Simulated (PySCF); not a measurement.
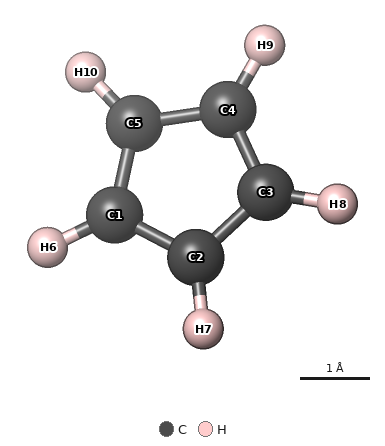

**Figure 1.** The input geometry (ball-and-stick view, seen at a tilt; atoms are numbered from 1 in the order of the input). Bond lengths as drawn: C–C 1.39 Å and C–H 1.09 Å.

**NMR shielding calculation, with input and output: C5H5 (charge −1)**

- system: C5H5, charge −1, SMILES c1cc[cH-]c1
- method: GIAO PBE0/pcSseg-1 NMR shielding, non-relativistic, gas phase (PySCF 2.14.0)

The geometry comes from this level: GFN2-xTB. It belongs to a series of runs on one base structure; here: PBE0/pcSseg-1; guess sap. Figures and captions count atoms from 1; the log counts them from 0 in places.

## Input file
```
{"job": {"kind": "nmr", "xc": "PBE0", "basis": "pcSseg-1", "pop": true, "scf": {"guess": "sap"}}, "charge": -1, "multiplicity": 1}
C      0.410507    -1.107854     0.094074
C     -0.925601    -0.737687    -0.047653
C     -0.981329     0.652433    -0.126645
C      0.320212     1.141684    -0.033934
C      1.180545     0.053771     0.102615
H      0.786172    -2.124339     0.182754
H     -1.775071    -1.414717    -0.089932
H     -1.882055     1.250254    -0.240217
H      0.613079     2.188254    -0.063924
H      2.262422     0.102855     0.200335
```

The first line tells a small driver script what to run in PySCF; the rest is the geometry in Å.

Run on 1 CPU thread, shared host.

Run as:
```bash
OMP_NUM_THREADS=1 python <driver script> task.json out
```

## Log
```
final grid: 82904 points
cycle   1  E = -182.1224165516  dE =  8.833e+00  |g| = 5.455e+00  |ddm| = 9.717e+01
cycle   2  E = -184.2703363967  dE = -2.148e+00  |g| = 5.702e+00  |ddm| = 9.667e+01
cycle   3  E = -192.7869563363  dE = -8.517e+00  |g| = 1.196e+00  |ddm| = 4.654e+00
cycle   4  E = -193.2518668746  dE = -4.649e-01  |g| = 2.212e-01  |ddm| = 1.589e+00
cycle   5  E = -193.2595508875  dE = -7.684e-03  |g| = 5.252e-02  |ddm| = 2.763e-01
cycle   6  E = -193.2595829202  dE = -3.203e-05  |g| = 5.238e-02  |ddm| = 1.085e-01
cycle   7  E = -193.2603265875  dE = -7.437e-04  |g| = 2.343e-03  |ddm| = 5.756e-02
cycle   8  E = -193.2603281348  dE = -1.547e-06  |g| = 2.171e-04  |ddm| = 3.066e-03
cycle   9  E = -193.2603281455  dE = -1.066e-08  |g| = 1.067e-04  |ddm| = 4.443e-04
cycle  10  E = -193.2603281481  dE = -2.641e-09  |g| = 1.891e-05  |ddm| = 9.521e-05
cycle  11  E = -193.2603281482  dE = -8.873e-11  |g| = 1.393e-06  |ddm| = 2.186e-05
converged SCF energy = -193.2603281482

GIAO shielding tensors (ppm)
atom      isotropic    diamagn.    paramagn.     s11        s22        s33       span
  0 C       86.459     251.142    -164.683      6.553     92.627    160.198    153.645
  1 C       86.485     251.138    -164.653      6.574     92.642    160.239    153.665
  2 C       86.494     251.140    -164.645      6.577     92.644    160.262    153.684
  3 C       86.475     251.142    -164.667      6.568     92.640    160.216    153.648
  4 C       86.451     251.144    -164.693      6.547     92.619    160.189    153.642
  5 H       26.253      32.258      -6.005     24.028     26.212     28.520      4.492
  6 H       26.257      32.266      -6.009     24.032     26.217     28.523      4.491
  7 H       26.259      32.268      -6.009     24.033     26.219     28.524      4.490
  8 H       26.256      32.262      -6.006     24.030     26.215     28.522      4.492
  9 H       26.252      32.255      -6.003     24.026     26.211     28.519      4.493
```

## Results in brief

| quantity | value |
| --- | --- |
| outcome | converged |
| total energy | −193.260328 hartree |
| HOMO | 0.25 eV |
| LUMO | 6.53 eV |
| isotropic shielding, C | 86.5 ppm |
| isotropic shielding, H | 26.3 ppm |
| wall time | 11 s |
| peak memory | 0.51 GiB |

## Notes

Settings chosen away from the usual ones: PBE0/pcSseg-1; guess sap. The highest filled orbital lies above zero: either the extra electron isn't bound at this level, or the self-interaction error of the functional lifts the level.

Hardware: one thread of Arm Neoverse N1. The machine was shared with other jobs.
